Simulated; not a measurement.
# NbB2/AlN/Cd: conductance for both polarities, part 5 of 7

Aim: does the conductance of NbB2/AlN/Cd change when the barrier's polarity is reversed? The lower electrode is NbB2 AlB2(0001), the upper one Cd hcp(0001); the barrier is AlN wurtzite(0001) (whole bilayers). In the first transport cell, after relaxation, the nearest pair of electrode and barrier is Nb–N at 2.61 Å, at a slant, at the lower face and Cd–Al at 3.12 Å, at a slant, at the upper one. All share a net of side 3.12 Å, which strains the lower electrode by +0.3 %, the upper one by +3.0 % and the barrier by -0.3 %, against typed lattice constants near PBE's. The first steps treat the bulk electrodes alone.

PBE DFT, plane waves, PAW files (the session's first sound run).

So far, transmission at the Fermi level (a spin, zone mean): step 5 (the open system: T(E), polarity N face on the lower electrode, gap between the …) 7.7e-4; step 6 (conductance, polarity N face on the lower electrode, gap between the electrodes …) 7.7e-4. Also channels of the lower lead: step 5 1.33; step 6 1.32.

### Step 7. Relaxation, box 41 Å, polarity Al face on the lower electrode

This step: PBE DFT, plane waves, PAW files.

System of this step: NbB2/AlN/Cd. The cell holds 18 atoms: 4 B, 2 Nb, 4 Al, 4 N and 4 Cd. Its edges and angles: a = 3.120 Å, b = 3.120 Å, c = 41.017 Å, α = 90.0°, β = 90.0°, γ = 120.0°. Vacuum lies along c.

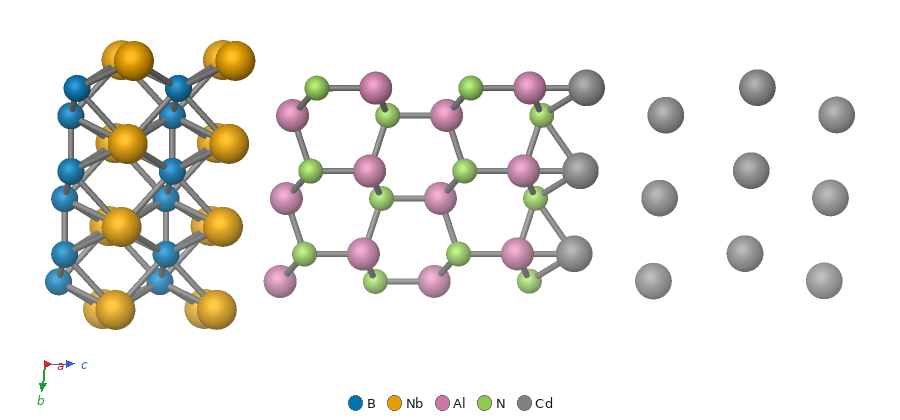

The cell of this step (boron blue, niobium orange, aluminium pink, nitrogen green, cadmium grey). 1×3×1 cells are drawn. Some periodic images of atoms are drawn too.

The new interface needs a relaxation of its own, since bond lengths at the faces set the dipole and the overlap. A short slab in vacuum serves: only the barrier and the layers next to it are taken over, and later cells can add or drop layers in the barrier's middle. The dipole correction removes the field that unlike faces would set up across the vacuum.

File input.yaml:

```yaml
crystal:
  lattice:
    - [3.12, 0.0, 0.0]
    - [-1.56, 2.7019992598, 0.0]
    - [0.0, 0.0, 41.0172636505]
  atoms:
    - { symbol: B, position: [0.33333333, 0.66666667, 0.1950398268] }
    - { symbol: B, position: [0.66666667, 0.33333333, 0.1950398268] }
    - { symbol: Nb, position: [0.0, 0.0, 0.2354194992] }
    - { symbol: B, position: [0.33333333, 0.66666667, 0.2757991715] }
    - { symbol: B, position: [0.66666667, 0.33333333, 0.2757991715] }
    - { symbol: Nb, position: [0.0, 0.0, 0.3161788438] }
    - { symbol: Al, position: [0.33333333, 0.66666667, 0.3715874068] }
    - { symbol: "N", position: [0.66666667, 0.33333333, 0.3860614285] }
    - { symbol: Al, position: [0.66666667, 0.33333333, 0.4329180075] }
    - { symbol: "N", position: [0.33333333, 0.66666667, 0.4473920292] }
    - { symbol: Al, position: [0.33333333, 0.66666667, 0.4942486082] }
    - { symbol: "N", position: [0.66666667, 0.33333333, 0.5087226299] }
    - { symbol: Al, position: [0.66666667, 0.33333333, 0.5555792089] }
    - { symbol: "N", position: [0.33333333, 0.66666667, 0.5700532306] }
    - { symbol: Cd, position: [0.66666667, 0.33333333, 0.6008454425] }
    - { symbol: Cd, position: [0.33333333, 0.66666667, 0.668883686] }
    - { symbol: Cd, position: [0.66666667, 0.33333333, 0.7369219296] }
    - { symbol: Cd, position: [0.33333333, 0.66666667, 0.8049601732] }
kpoints:
  mp_grid: { grid: [8, 8, 1] }
scf:
  occupations: { method: fermi_dirac, width: 0.1 }
  max_iter: 150
hamiltonian:
  xc: pbe
efield:
  axis: 3
  dipole_correction: true
relax:
  f_tol: 0.04
  max_steps: 90
output:
  forces: true
```

Started as:

```bash
> dft run input.yaml --threads 4 --pin off --max-ram 10240MiB --backend cpu --events-out ev --progress --plain --runs-dir out
```

Numbers of over 12 decimals in the logs are rounded to 6 here.

Log:

```text
[...]
Crystal: 18 atoms, lattice volume = 345.785 Å³
Basis set: ecut = 420 eV, 6701 PW (Γ), exchange–correlation on 48×48×576 points (8 copies of the dense FFT grid, shifted against one another)
Bands: 93, of which v1, the nominal top of the filled ones, is band 75 counted from 1 (74 counted from 0)
Symmetry: 6 space group operations
[...]
k-points: 10 of 64 (time reversal used)
[...]
SCF iter   1: F=—  HF=-46437.404000 eV  |F-HF|=—  |Δ(HF+E_count)|=         —  Δρ=7.89e-3  dr2=1.55e1  ethr=1.77e-3  p=0.092 e·Å  D=4.80e-2 V/Å  ΔV_dip=-1.97 eV  dr2_dipole=1.37e0  V_vac-E_F(+/−)=3.50/5.47 eV  ⟨swp⟩=10.8  Hψ=4823  notcnv=0  defer=20
[...]
SCF iter   8: F=-46437.033571 eV  HF=-46437.033583 eV  |F-HF|=1.19e-5  |Δ(HF+E_count)|=   1.42e-7  Δρ=1.87e-5  dr2=8.04e-6  ethr=2.67e-8  p=0.106 e·Å  D=5.53e-2 V/Å  ΔV_dip=-2.27 eV  dr2_dipole=4.72e-6  V_vac-E_F(+/−)=3.88/6.15 eV  ⟨swp⟩=4.0  Hψ=2780  notcnv=0
SCF 1 converged in 8 iterations: F = -46437.033571 eV  dr2 = 8.04e-6
[...]
relax step   1: F+E_penalty+E_count = -46437.03357112 eV  Δ(F+E_penalty+E_count) = +0.000e0 eV  max|allowed force component| = 1.857e1 eV/Å  Δτ_max = 0.0000 Å  (8 SCF iters, dr2 threshold 4.00e-5 eV, accepted)
[...]
SCF iter   6: F=-46440.747200 eV  HF=-46440.747209 eV  |F-HF|=9.01e-6  |Δ(HF+E_count)|=   5.84e-5  Δρ=5.39e-5  dr2=1.53e-5  ethr=6.67e-8  p=0.110 e·Å  D=5.78e-2 V/Å  ΔV_dip=-2.37 eV  dr2_dipole=7.87e-7  V_vac-E_F(+/−)=3.83/6.20 eV  ⟨swp⟩=3.2  Hψ=3607  notcnv=0
SCF 2 converged in 6 iterations: F = -46440.747200 eV  dr2 = 1.53e-5
[...]
relax step   2: F+E_penalty+E_count = -46440.74720033 eV  Δ(F+E_penalty+E_count) = -3.714e0 eV  max|allowed force component| = 7.666e0 eV/Å  Δτ_max = 0.1988 Å  (6 SCF iters, dr2 threshold 1.00e-4 eV, accepted)
[...]
SCF iter   6: F=-46442.116412 eV  HF=-46442.116421 eV  |F-HF|=8.89e-6  |Δ(HF+E_count)|=   4.98e-6  Δρ=4.90e-5  dr2=1.17e-5  ethr=3.81e-8  p=0.113 e·Å  D=5.89e-2 V/Å  ΔV_dip=-2.42 eV  dr2_dipole=8.89e-7  V_vac-E_F(+/−)=3.82/6.24 eV  ⟨swp⟩=4.5  Hψ=2955  notcnv=0
SCF 3 converged in 6 iterations: F = -46442.116412 eV  dr2 = 1.17e-5
relax step   3: F+E_penalty+E_count = -46442.11641227 eV  Δ(F+E_penalty+E_count) = -1.369e0 eV  max|allowed force component| = 3.173e0 eV/Å  Δτ_max = 0.1946 Å  (6 SCF iters, dr2 threshold 1.00e-4 eV, accepted)
[... from here on, the SCF cycles and remarks between the steps are left out ...]
relax step   4: F+E_penalty+E_count = -46442.59935690 eV  Δ(F+E_penalty+E_count) = -4.829e-1 eV  max|allowed force component| = 8.559e-1 eV/Å  Δτ_max = 0.1947 Å  (5 SCF iters, dr2 threshold 1.00e-4 eV, accepted)
relax step   5: F+E_penalty+E_count = -46442.75586100 eV  Δ(F+E_penalty+E_count) = -1.565e-1 eV  max|allowed force component| = 6.096e-1 eV/Å  Δτ_max = 0.2000 Å  (6 SCF iters, dr2 threshold 5.33e-5 eV, accepted)
relax step   6: F+E_penalty+E_count = -46442.86031521 eV  Δ(F+E_penalty+E_count) = -1.045e-1 eV  max|allowed force component| = 3.425e-1 eV/Å  Δτ_max = 0.2000 Å  (6 SCF iters, dr2 threshold 2.70e-5 eV, accepted)
relax step   7: F+E_penalty+E_count = -46442.88152248 eV  Δ(F+E_penalty+E_count) = -2.121e-2 eV  max|allowed force component| = 2.759e-1 eV/Å  Δτ_max = 0.1880 Å  (6 SCF iters, dr2 threshold 3.70e-5 eV, accepted)
relax step   8: F+E_penalty+E_count = -46442.88213702 eV  Δ(F+E_penalty+E_count) = -6.145e-4 eV  max|allowed force component| = 3.502e-1 eV/Å  Δτ_max = 0.1253 Å  (6 SCF iters, dr2 threshold 2.40e-5 eV, accepted)
relax step   9: F+E_penalty+E_count = -46442.88755482 eV  Δ(F+E_penalty+E_count) = -5.418e-3 eV  max|allowed force component| = 1.853e-1 eV/Å  Δτ_max = 0.0367 Å  (5 SCF iters, dr2 threshold 7.96e-5 eV, accepted)
relax step  10: F+E_penalty+E_count = -46442.88976935 eV  Δ(F+E_penalty+E_count) = -2.215e-3 eV  max|allowed force component| = 1.957e-2 eV/Å  Δτ_max = 0.0144 Å  (5 SCF iters, dr2 threshold 9.61e-6 eV, accepted)
[...]
SCF iter   4: F=-46442.889772 eV  HF=-46442.889772 eV  |F-HF|=2.53e-8  |Δ(HF+E_count)|=   1.20e-8  Δρ=1.35e-6  dr2=2.66e-8  ethr=6.67e-11  p=0.111 e·Å  D=5.82e-2 V/Å  ΔV_dip=-2.39 eV  dr2_dipole=1.01e-8  V_vac-E_F(+/−)=3.82/6.21 eV  ⟨swp⟩=5.0  Hψ=2978  notcnv=0
[...]
SCF 11 converged in 4 iterations: F = -46442.889772 eV  dr2 = 2.66e-8
relax step  11: F+E_penalty+E_count = -46442.88977222 eV  Δ(F+E_penalty+E_count) = -2.866e-6 eV  max|allowed force component| = 1.905e-2 eV/Å  Δτ_max = 0.0000 Å  (4 SCF iters, accepted)
SCF converged after 4 iterations
Free energy (F): -46442.889772 eV
[...]
Internal energy: -46442.742623 eV  (E = F + TS)
E sigma→0 (E₀):  -46442.816197 eV
Entropy (-TS):   -0.147150 eV (-8.175 meV/atom)
Fermi energy:    6.812353 eV
Dipole field:    D = 0.058322 V/Å  (p = 0.111450 e·Å, saw-weighted, corrected)
Work function:   Φ+ = 3.8200 eV   Φ− = 6.2127 eV
[...]
Vacuum region:   at the solve's end the planar-averaged density reaches 2.12e-5 e/Å³ inside the ramp window [0.9256, 0.0744] (bound 1e-5 e/Å³)
[...]
--- Forces (eV/Å), atoms counted from 1 ---
  atom   1  B      0.00000000     0.00000000    -0.00098924
  atom   2  B      0.00000000    -0.00000000    -0.00014554
  atom   3  Nb     0.00000000    -0.00000000     0.00024224
  atom   4  B      0.00000000     0.00000000    -0.00225070
  atom   5  B     -0.00000000    -0.00000000    -0.00116382
  atom   6  Nb     0.00000000    -0.00000000     0.00289616
  atom   7  Al     0.00000000     0.00000000    -0.00163412
  atom   8  N      0.00000000     0.00000000     0.00406039
  atom   9  Al     0.00000000    -0.00000000    -0.00633711
  atom  10  N      0.00000000     0.00000000     0.00707974
  atom  11  Al     0.00000000     0.00000000    -0.01255826
  atom  12  N      0.00000000     0.00000000     0.00614731
  atom  13  Al     0.00000000    -0.00000000    -0.01552757
  atom  14  N      0.00000000     0.00000000     0.01905018
  atom  15  Cd     0.00000000     0.00000000     0.00019119
  atom  16  Cd     0.00000000    -0.00000000    -0.00108323
  atom  17  Cd     0.00000000     0.00000000     0.00158315
  atom  18  Cd     0.00000000    -0.00000000     0.00051762
  max |Σ_I F_I| component: 7.84e-5 eV/Å
--- Relaxed structure (11 steps of the walk, 11 accepted, 0 SCFs on fresh bases) ---
  F+E_penalty+E_count = -46442.88977222 eV   max|allowed force component| = 1.905e-2 eV/Å
  atoms:
    - { symbol: B, position: [0.333333, 0.666667, 0.187531] }
    - { symbol: B, position: [0.666667, 0.333333, 0.187460] }
    - { symbol: Nb, position: [-1.0178140764223798e-17, -4.55999510840423e-18, 0.227303] }
    - { symbol: B, position: [0.333333, 0.666667, 0.267437] }
    - { symbol: B, position: [0.666667, 0.333333, 0.267352] }
    - { symbol: Nb, position: [-1.461764984611288e-17, -6.54897719914998e-18, 0.304521] }
    - { symbol: Al, position: [0.333333, 0.666667, 0.368908] }
    - { symbol: N, position: [0.666667, 0.333333, 0.384320] }
    - { symbol: Al, position: [0.666667, 0.333333, 0.431545] }
    - { symbol: N, position: [0.333333, 0.666667, 0.445468] }
    - { symbol: Al, position: [0.333333, 0.666667, 0.492625] }
    - { symbol: N, position: [0.666667, 0.333333, 0.506311] }
    - { symbol: Al, position: [0.666667, 0.333333, 0.553514] }
    - { symbol: N, position: [0.333333, 0.666667, 0.567470] }
    - { symbol: Cd, position: [0.666667, 0.333333, 0.623011] }
    - { symbol: Cd, position: [0.333333, 0.666667, 0.687372] }
    - { symbol: Cd, position: [0.666667, 0.333333, 0.750771] }
    - { symbol: Cd, position: [0.333333, 0.666667, 0.818532] }
```

Run time: 61 s. Hardware: 4 threads of Arm Neoverse V2, shared host; peak memory 1 GiB; 3.9 min of CPU time.

Step by step:

| step | energy less that of the first step (eV) | largest force component (eV/Å) |
| --- | --- | --- |
| 1 | 0.0000 | 18.5676 |
| 2 | -3.7136 | 7.6663 |
| 3 | -5.0828 | 3.1731 |
| 4 | -5.5658 | 0.8559 |
| 5 | -5.7223 | 0.6096 |
| 6 | -5.8267 | 0.3425 |
| 7 | -5.8480 | 0.2759 |
| 8 | -5.8486 | 0.3502 |
| 9 | -5.8540 | 0.1853 |
| 10 | -5.8562 | 0.0196 |
| 11 | -5.8562 | 0.0190 |

The run keeps the 6 symmetry operations that it works with, so distortions that break them were not tested.

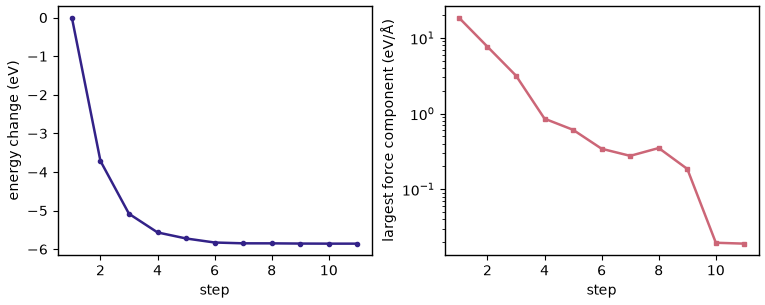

Energy and largest force along the relaxation.

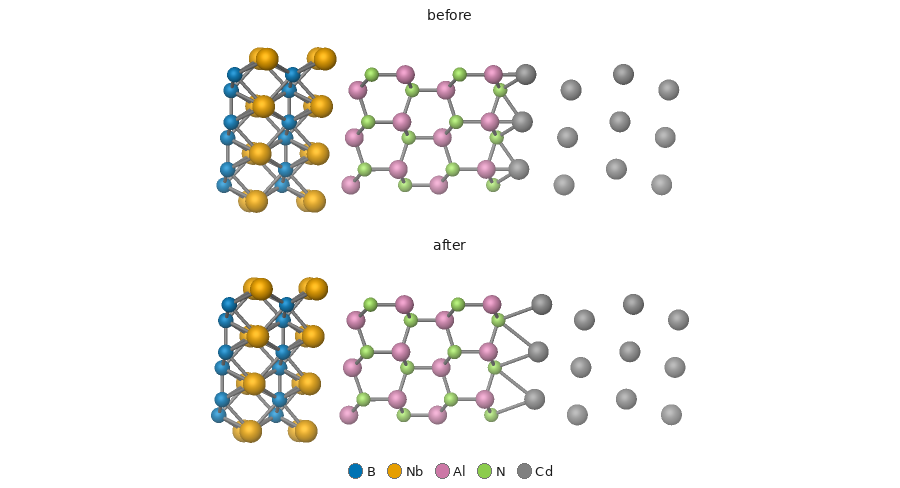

Before and after, at one scale.

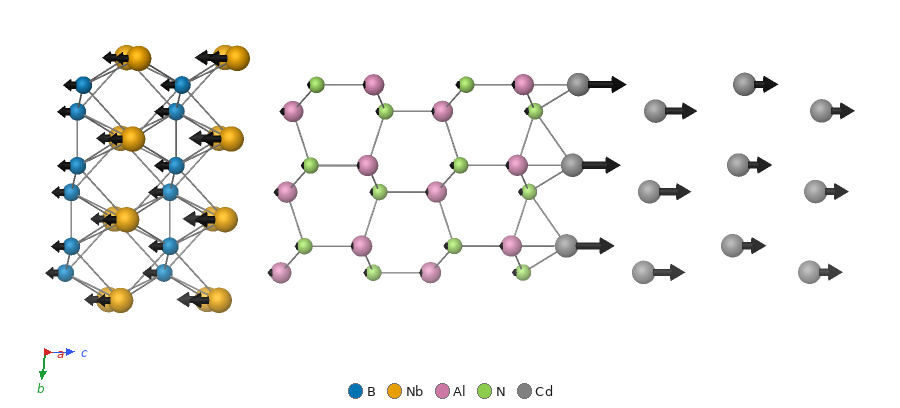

Displacements in the relaxation, exaggerated; the longest in the cell stands for 0.91 Å. 1×3×1 cells are drawn. Some periodic images of atoms are drawn too.

The atoms that moved most (Å):

| atom | dx | dy | dz | length |
| --- | --- | --- | --- | --- |
| Cd15 | 0.000 | 0.000 | 0.909 | 0.909 |
| Cd16 | 0.000 | 0.000 | 0.758 | 0.758 |
| Cd17 | 0.000 | 0.000 | 0.568 | 0.568 |
| Cd18 | 0.000 | 0.000 | 0.557 | 0.557 |
| Nb6 | 0.000 | 0.000 | -0.478 | 0.478 |
| B5 | 0.000 | 0.000 | -0.346 | 0.346 |
| B4 | 0.000 | 0.000 | -0.343 | 0.343 |
| Nb3 | 0.000 | 0.000 | -0.333 | 0.333 |

The relaxed structure:

```cif
data_structure
_symmetry_space_group_name_H-M 'P 1'
_symmetry_Int_Tables_number 1
_cell_length_a 3.1200
_cell_length_b 3.1200
_cell_length_c 41.0173
_cell_angle_alpha 90.000
_cell_angle_beta 90.000
_cell_angle_gamma 120.000
_cell_volume 345.79
loop_
_atom_site_label
_atom_site_type_symbol
_atom_site_fract_x
_atom_site_fract_y
_atom_site_fract_z
_atom_site_occupancy
B1 B 0.33333 0.66667 0.18753 1
B2 B 0.66667 0.33333 0.18746 1
Nb3 Nb 0.00000 0.00000 0.22730 1
B4 B 0.33333 0.66667 0.26744 1
B5 B 0.66667 0.33333 0.26735 1
Nb6 Nb 0.00000 0.00000 0.30452 1
Al7 Al 0.33333 0.66667 0.36891 1
N8 N 0.66667 0.33333 0.38432 1
Al9 Al 0.66667 0.33333 0.43154 1
N10 N 0.33333 0.66667 0.44547 1
Al11 Al 0.33333 0.66667 0.49262 1
N12 N 0.66667 0.33333 0.50631 1
Al13 Al 0.66667 0.33333 0.55351 1
N14 N 0.33333 0.66667 0.56747 1
Cd15 Cd 0.66667 0.33333 0.62301 1
Cd16 Cd 0.33333 0.66667 0.68737 1
Cd17 Cd 0.66667 0.33333 0.75077 1
Cd18 Cd 0.33333 0.66667 0.81853 1
```

Numbers from this step:

```yaml
free_energy: -46442.8898 eV
fermi_energy: 6.812 eV
```

The largest force component on a free atom ends at 0.019 eV/Å. At one or more of this run's solves the program warned of density in the dipole ramp over its bound, where dipole, forces and levels can be off.

[end of part 5 of 7]

[Logs are printed without paths, hosts, clocks, repeated set-up lines and the standing remarks that a program may print on its own settings, such as how far it seeks lower states.]

[Hosts, paths, dates, database ids (printed as entryN), source tags and the programs' standing remarks are cut or masked in the printed files.]
